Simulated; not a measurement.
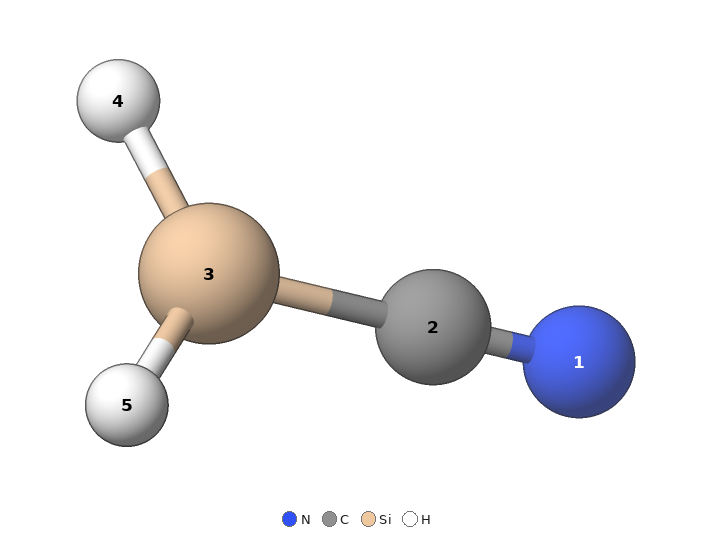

Charge +1, singlet. The geometry was computed by an optimisation with PBE0-D4/def2-TZVP. No frequency run is at hand to confirm it as a minimum.

> Describe the coordination of atom 2.

C2 has 2 neighbours (N1 at 1.16, Si3 at 1.78 Å); the arrangement is linear.

> What is the geometry at Si3?

Si3 has 3 neighbours (C2 at 1.78, H4 at 1.47, H5 at 1.47 Å); the arrangement is trigonal planar.

Run time: the PBE0-D4/def2-TZVP run behind this (5 atoms in its input) took 7.5 s of wall time on 2 threads of Arm Neoverse V1. The host was shared with other jobs. The program was a development build.
